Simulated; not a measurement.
**C₂H₃BF₂ with the probe Cl-: a probe moved round a molecule**

Aim: map the energy of C₂H₃BF₂ (SMILES FB1CC1F) with the probe Cl- over two coordinates, and find its wells, ridges and stiffness.

Computed with an electronic-structure code. Level: RKS PBE0-D4/def2-SVPD.

## Step 1: The starting structure

SMILES `FB1CC1F`, 8 atoms, charge 0, spin multiplicity 1.

Atoms are counted from 1 here; the program's logs count them from 0.

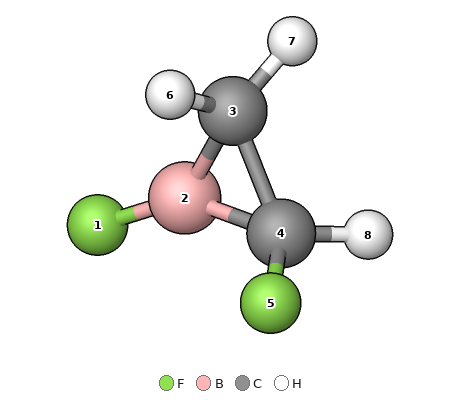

Start geometry, drawn with fluorine green, boron pink, carbon grey, hydrogen white; atoms are numbered from 1 in the order of the file.

Geometry (Å):

```xyz
8
C2H3BF2
F    -1.9860    0.7862    0.8980
B    -0.8163    0.4842    0.3567
C     0.5729   -0.0992    0.6182
C    -0.0032   -0.0151   -0.8410
F    -0.2594   -1.1845   -1.5483
H     0.4612   -1.0802    1.1224
H     1.5601    0.3496    0.7995
H     0.5629    0.7020   -1.4613
```

This geometry comes from a loose relaxation at PBE in a small basis, which is not shown.

## Step 2: Geometry optimisation

Contents of input.yaml:

```yaml
crystal:
  periodic: [false, false, false]
  atoms:
    - { symbol: F, position_ang: [-1.986033, 0.786229, 0.898002] }
    - { symbol: B, position_ang: [-0.816324, 0.48416, 0.356679] }
    - { symbol: C, position_ang: [0.5729, -0.099178, 0.618183] }
    - { symbol: C, position_ang: [-0.00324, -0.015105, -0.841042] }
    - { symbol: F, position_ang: [-0.259403, -1.184517, -1.548251] }
    - { symbol: H, position_ang: [0.461244, -1.080243, 1.122448] }
    - { symbol: H, position_ang: [1.560144, 0.349564, 0.799489] }
    - { symbol: H, position_ang: [0.562912, 0.701991, -1.461307] }
basis:
  gaussian: { orbitals: def2-SVPD }
hamiltonian:
  xc: pbe0
  dispersion: d4
output:
  forces: true
relax:
  f_tol: 0.003
  max_steps: 120
```

On the command line:

```sh
$ dft run input.yaml --threads 1 --pin off --max-ram 2560MiB --backend cpu --events-out ev --progress --plain --runs-dir out
```

The log of the run (excerpt; [...] marks lines left out):

```text
Warning: RAYON_NUM_THREADS=1 ignored (pool sized by the plan → 1); use --threads N
[...]
Functional definition: PBE0
[...]
1059 factors; their error is unknown
[...]
mean field -8218.10963286 eV, -302.0099585730 hartree, gradient 1.3e-5 eV, S^2 0.000000; 0 other end points of the search recorded, 0 dependent functions left out
[...]
reference -8218.10966751 eV, -302.0099598463 hartree; 19, 19 occupied and 111, 111 virtual orbitals, 1059 factors
relax step   1: F+E_penalty+E_count = -8218.20556855 eV  Δ(F+E_penalty+E_count) = +0.000e0 eV  max|allowed force component| = 6.031e-1 eV/Å  Δτ_max = 0.0000 Å  (28 SCF iters, accepted)
[...]
relax step   4: F+E_penalty+E_count = -8218.22539185 eV  Δ(F+E_penalty+E_count) = +3.090e-4 eV  max|allowed force component| = 1.097e-1 eV/Å  Δτ_max = 0.0352 Å  (31 SCF iters, rejected (line search))
[...]
relax step   7: F+E_penalty+E_count = -8218.22695102 eV  Δ(F+E_penalty+E_count) = -2.404e-4 eV  max|allowed force component| = 2.218e-2 eV/Å  Δτ_max = 0.0092 Å  (32 SCF iters, accepted)
[...]
relax step  10: F+E_penalty+E_count = -8218.22699506 eV  Δ(F+E_penalty+E_count) = -2.995e-6 eV  max|allowed force component| = 3.562e-3 eV/Å  Δτ_max = 0.0005 Å  (24 SCF iters, accepted)
[...]
relax step  11: F+E_penalty+E_count = -8218.22699758 eV  Δ(F+E_penalty+E_count) = -2.522e-6 eV  max|allowed force component| = 3.736e-3 eV/Å  Δτ_max = 0.0007 Å  (24 SCF iters, accepted)
[...]
relax step  12: F+E_penalty+E_count = -8218.22699938 eV  Δ(F+E_penalty+E_count) = -1.798e-6 eV  max|allowed force component| = 1.646e-3 eV/Å  Δτ_max = 0.0009 Å  (24 SCF iters, accepted)
1059 factors; their error is unknown
[...]
mean field -8218.13083998 eV, -302.0107379200 hartree, gradient 2.0e-5 eV, S^2 0.000000; 1 other end points of the search recorded, 0 dependent functions left out
[...]
reference -8218.13087483 eV, -302.0107392009 hartree; 19, 19 occupied and 111, 111 virtual orbitals, 1059 factors
Total energy: -8218.22703424 eV, -302.0142729938 hartree
Atom 0 at    -1.963888     0.829753     0.884610 Å, force     0.000453    -0.000078    -0.000953 eV/Å
Atom 1 at    -0.817891     0.464753     0.361875 Å, force    -0.000926    -0.000891     0.001187 eV/Å
Atom 2 at     0.568401    -0.109995     0.610817 Å, force     0.000833     0.001646    -0.001210 eV/Å
Atom 3 at    -0.000295    -0.024656    -0.832481 Å, force    -0.000403     0.000991     0.000456 eV/Å
Atom 4 at    -0.238890    -1.184417    -1.522732 Å, force    -0.000157    -0.000581     0.000142 eV/Å
Atom 5 at     0.481206    -1.102368     1.079623 Å, force    -0.000311    -0.000455     0.000256 eV/Å
Atom 6 at     1.529502     0.366551     0.816639 Å, force     0.000178    -0.000714     0.000108 eV/Å
Atom 7 at     0.534055     0.703280    -1.454148 Å, force     0.000332     0.000082     0.000014 eV/Å
Dipole moment:     0.276237     0.213677     0.172521 e Å
```

Wall time 22 s (1 thread of AMD EPYC 9R45 (Zen 5), shared host); peak memory 0.26 GiB.

Relaxation path:

| step | energy from step 1 (eV) | largest force component (eV/Å) |
| --- | --- | --- |
| 1 | 0.0000 | 0.6031 |
| 2 | -0.0162 | 0.2637 |
| 3 | -0.0201 | 0.0377 |
| 4 | -0.0198 | 0.1097 |
| 5 | -0.0211 | 0.0181 |
| 6 | -0.0211 | 0.0377 |
| 7 | -0.0214 | 0.0222 |
| 8 | -0.0214 | 0.0250 |
| 9 | -0.0214 | 0.0050 |
| 10 | -0.0214 | 0.0036 |
| 11 | -0.0214 | 0.0037 |
| 12 | -0.0214 | 0.0016 |

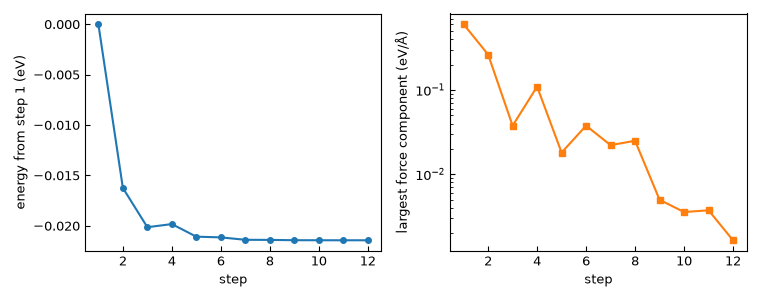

Energy and force, step by step.

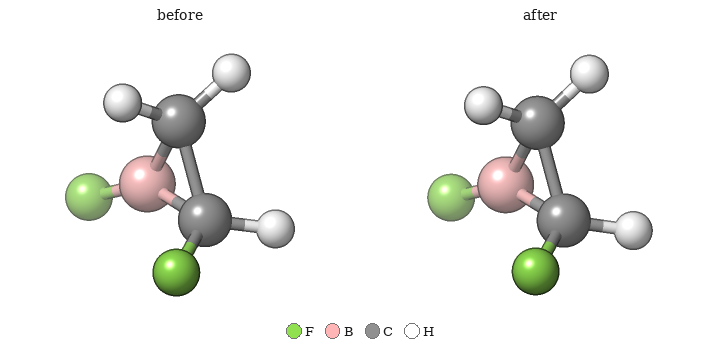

Before and after, at one scale.

Distances of close pairs at the start and the end, largest changes first:

| bond | before (Å) | after (Å) | change (Å) |
| --- | --- | --- | --- |
| C4–F5 | 1.390 | 1.371 | -0.020 |
| C3–C4 | 1.571 | 1.554 | -0.017 |
| F1–B2 | 1.324 | 1.311 | -0.012 |
| B2–C3 | 1.529 | 1.521 | -0.008 |
| C4–H8 | 1.104 | 1.096 | -0.008 |
| C3–H6 | 1.109 | 1.101 | -0.008 |
| C3–H7 | 1.099 | 1.092 | -0.007 |
| B2–C4 | 1.531 | 1.528 | -0.003 |

## Step 3: The part Cl− alone, at the geometry typed

Contents of input.yaml:

```yaml
crystal:
  periodic: [false, false, false]
  atoms:
    - { symbol: Cl, position_ang: [0.0, 0.0, 0.0] }
total_charge: -1
basis:
  gaussian: { orbitals: def2-SVPD }
hamiltonian:
  xc: pbe0
```

On the command line:

```sh
$ dft run input.yaml --threads 1 --pin off --max-ram 2560MiB --backend cpu --events-out ev --progress --plain --runs-dir out
```

The log of the run:

```text
Warning: RAYON_NUM_THREADS=1 ignored (pool sized by the plan → 1); use --threads N
Engine: dft, x86_64-unknown-linux-gnu
[... 1 set-up line as earlier in the session ...]
  parameter a = 0.25
  parameter kappa = 0.804
  parameter beta = 0.06672455060314922
  exchange = (1 - a)*pbe_x(kappa = kappa, mu = beta*pi^2/3) + a*exact_x
  correlation = pbe_c(beta = beta)
241 factors; their error is unknown
mean field evaluation 1: about -12514.4560 eV, gradient 2.8e1 eV
mean field evaluation 2: about -12514.5157 eV, gradient 2.9e1 eV
mean field evaluation 4: about -12516.6742 eV, gradient 1.3e-1 eV
mean field evaluation 8: about -12516.7547 eV, gradient 1.5e-4 eV
mean field -12516.75470856 eV, -459.9822513785 hartree, gradient 1.6e-6 eV, S^2 0.000000; 0 other end points of the search recorded, 0 dependent functions left out
reference -12516.75472559 eV, -459.9822520042 hartree; 9, 9 occupied and 18, 18 virtual orbitals, 241 factors
Total energy: -12516.75472559 eV, -459.9822520042 hartree
```

Run time: 0.09 s. Hardware: 1 thread of AMD EPYC 9R45 (Zen 5), shared host; peak memory 0.075 GiB.

## Step 4: Plan of the scan

The probe is moved over the molecule's main plane (x and y are the axes of that plane, centred on the molecule).

- x of the probe's Cl atom: 13 values from −4.68 to 4.68 Å
- y of the probe's Cl atom: 15 values from −5.46 to 5.46 Å

Nothing else is relaxed (molecule and probe rigid). Energies count from molecule and probe far apart, each relaxed in its own basis (no counterpoise correction). Points are written as (first, second).

The probe Cl- moves over a plane: the molecule's main plane. The molecule is turned into the frame of its main axes, as the inputs below show.

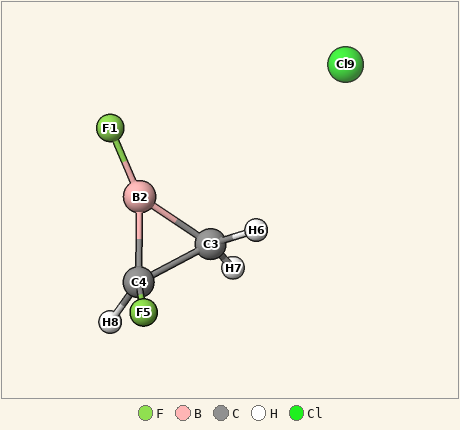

The geometry at (3.90 Å, 5.46 Å).

Of the runs on the grid, 3 are shown in the steps below; the others differ only in the two coordinates.

## Step 5: Point (3.90 Å, 5.46 Å)

Contents of input.yaml:

```yaml
crystal:
  periodic: [false, false, false]
  atoms:
    - { symbol: F, position_ang: [1.868828, -0.577008, -0.103338] }
    - { symbol: B, position_ang: [0.727531, 0.035892, 0.100575] }
    - { symbol: C, position_ang: [-0.129562, 1.258611, -0.190053] }
    - { symbol: C, position_ang: [-0.75963, -0.010133, 0.447999] }
    - { symbol: F, position_ang: [-1.707167, -0.707363, -0.255183] }
    - { symbol: H, position_ang: [-0.288184, 1.352478, -1.275509] }
    - { symbol: H, position_ang: [-0.243126, 2.210879, 0.332883] }
    - { symbol: H, position_ang: [-1.07583, 0.151833, 1.485147] }
    - { symbol: Cl, position_ang: [3.9, 5.46, 0.0] }
total_charge: -1
basis:
  gaussian: { orbitals: def2-SVPD }
hamiltonian:
  xc: pbe0
  dispersion: d4
output:
  forces: true
```

On the command line:

```sh
$ dft run input.yaml --threads 1 --pin off --max-ram 2560MiB --backend cpu --events-out ev --progress --plain --runs-dir out
```

The log of the run (excerpt; [...] marks lines left out):

```text
Warning: RAYON_NUM_THREADS=1 ignored (pool sized by the plan → 1); use --threads N
[...]
[... 1 set-up line as earlier in the session ...]
[...]
1345 factors; their error is unknown
[...]
mean field -20734.98790466 eV, -761.9967508166 hartree, gradient 2.9e-5 eV, S^2 0.000000; 0 other end points of the search recorded, 0 dependent functions left out
[...]
reference -20734.98794771 eV, -761.9967523989 hartree; 28, 28 occupied and 129, 129 virtual orbitals, 1345 factors
Total energy: -20735.09756823 eV, -762.0007808786 hartree
Atom 0 at     1.868828    -0.577008    -0.103338 Å, force    -0.034012    -0.082547    -0.002176 eV/Å
Atom 1 at     0.727531     0.035892     0.100575 Å, force     0.103483     0.266128    -0.058505 eV/Å
Atom 2 at    -0.129562     1.258611    -0.190053 Å, force    -0.039783    -0.169809     0.083712 eV/Å
Atom 3 at    -0.759630    -0.010133     0.447999 Å, force     0.102784     0.155733     0.083006 eV/Å
Atom 4 at    -1.707167    -0.707363    -0.255183 Å, force    -0.202425    -0.170254    -0.095014 eV/Å
Atom 5 at    -0.288184     1.352478    -1.275509 Å, force     0.036723     0.006430     0.001067 eV/Å
Atom 6 at    -0.243126     2.210879     0.332883 Å, force     0.084818     0.016896    -0.017986 eV/Å
Atom 7 at    -1.075830     0.151833     1.485147 Å, force    -0.013991    -0.001107    -0.002223 eV/Å
Atom 8 at     3.900000     5.460000     0.000000 Å, force    -0.037598    -0.021471     0.008120 eV/Å
Dipole moment:    -2.557634    -3.321506     0.140291 e Å
```

Wall time 2.7 s (1 thread of AMD EPYC 9R45 (Zen 5), shared host); peak memory 0.37 GiB.

Energy on the map's scale: −2.7 kcal/mol.

## Step 6: Point (0.00 Å, −1.56 Å)

input.yaml, as its differences from that of step 5:

```diff
@@ -11,3 +11,3 @@
     - { symbol: H, position_ang: [-1.07583, 0.151833, 1.485147] }
-    - { symbol: Cl, position_ang: [3.9, 5.46, 0.0] }
+    - { symbol: Cl, position_ang: [0.0, -1.56, 0.0] }
 total_charge: -1
```

On the command line:

```sh
$ dft run input.yaml --threads 1 --pin off --max-ram 2560MiB --backend cpu --events-out ev --progress --plain --runs-dir out
```

The log of the run (excerpt; [...] marks lines left out):

```text
Warning: RAYON_NUM_THREADS=1 ignored (pool sized by the plan → 1); use --threads N
[...]
[... 1 set-up line as earlier in the session ...]
[...]
1345 factors; their error is unknown
[...]
mean field -20726.21403251 eV, -761.6743169624 hartree, gradient 4.6e-5 eV, S^2 0.000000; 0 other end points of the search recorded, 0 dependent functions left out
[...]
reference -20726.21406712 eV, -761.6743182342 hartree; 28, 28 occupied and 129, 129 virtual orbitals, 1345 factors
Total energy: -20726.41075543 eV, -761.6815463963 hartree
Atom 0 at     1.868828    -0.577008    -0.103338 Å, force     8.018602     2.118195     0.301586 eV/Å
Atom 1 at     0.727531     0.035892     0.100575 Å, force    -0.257740     2.644166     0.473625 eV/Å
Atom 2 at    -0.129562     1.258611    -0.190053 Å, force     0.037599    -1.378009    -2.849601 eV/Å
Atom 3 at    -0.759630    -0.010133     0.447999 Å, force    -0.961040     6.902968     6.300768 eV/Å
Atom 4 at    -1.707167    -0.707363    -0.255183 Å, force    -8.989873     3.431892    -2.362367 eV/Å
Atom 5 at    -0.288184     1.352478    -1.275509 Å, force    -0.788601     0.909578    -0.490596 eV/Å
Atom 6 at    -0.243126     2.210879     0.332883 Å, force     0.105116    -0.393835     0.500875 eV/Å
Atom 7 at    -1.075830     0.151833     1.485147 Å, force    -1.127566     0.186110     0.163235 eV/Å
Atom 8 at     0.000000    -1.560000     0.000000 Å, force     3.963503   -14.421064    -2.037526 eV/Å
Dipole moment:    -0.071636     0.274998     0.164066 e Å
```

Run time: 3.2 s. Hardware: 1 thread of AMD EPYC 9R45 (Zen 5), shared host; peak memory 0.4 GiB.

Energy on the map's scale: 198 kcal/mol.

## Step 7: The run at (0.00 Å, 4.68 Å)

input.yaml, as its differences from that of step 6:

```diff
@@ -11,3 +11,3 @@
     - { symbol: H, position_ang: [-1.07583, 0.151833, 1.485147] }
-    - { symbol: Cl, position_ang: [0.0, -1.56, 0.0] }
+    - { symbol: Cl, position_ang: [0.0, 4.68, 0.0] }
 total_charge: -1
```

On the command line:

```sh
$ dft run input.yaml --threads 1 --pin off --max-ram 2560MiB --backend cpu --events-out ev --progress --plain --runs-dir out
```

The log of the run (excerpt; [...] marks lines left out):

```text
Warning: RAYON_NUM_THREADS=1 ignored (pool sized by the plan → 1); use --threads N
[...]
[... 1 set-up line as earlier in the session ...]
[...]
1345 factors; their error is unknown
[...]
mean field -20735.29666438 eV, -762.0080975271 hartree, gradient 4.1e-5 eV, S^2 0.000000; 0 other end points of the search recorded, 0 dependent functions left out
[...]
reference -20735.29670499 eV, -762.0080990194 hartree; 28, 28 occupied and 129, 129 virtual orbitals, 1345 factors
Total energy: -20735.43029248 eV, -762.0130082693 hartree
Atom 0 at     1.868828    -0.577008    -0.103338 Å, force     0.444621    -0.376402    -0.085425 eV/Å
Atom 1 at     0.727531     0.035892     0.100575 Å, force    -0.589800     0.777828    -0.091256 eV/Å
Atom 2 at    -0.129562     1.258611    -0.190053 Å, force     0.263357    -0.903631     0.177721 eV/Å
Atom 3 at    -0.759630    -0.010133     0.447999 Å, force     0.311212     0.227509     0.194736 eV/Å
Atom 4 at    -1.707167    -0.707363    -0.255183 Å, force    -0.344358    -0.375743    -0.179318 eV/Å
Atom 5 at    -0.288184     1.352478    -1.275509 Å, force    -0.002882     0.123052     0.031404 eV/Å
Atom 6 at    -0.243126     2.210879     0.332883 Å, force     0.039357     0.541367    -0.107189 eV/Å
Atom 7 at    -1.075830     0.151833     1.485147 Å, force    -0.094563     0.041132    -0.020606 eV/Å
Atom 8 at     0.000000     4.680000     0.000000 Å, force    -0.026944    -0.055110     0.079933 eV/Å
Dipole moment:     0.055664    -2.439190     0.112745 e Å
```

It took 2.9 s on 1 thread of AMD EPYC 9R45 (Zen 5), shared host; peak memory 0.38 GiB.

That is −10 kcal/mol from the zero.

(Part 1 of 2 ends here.)
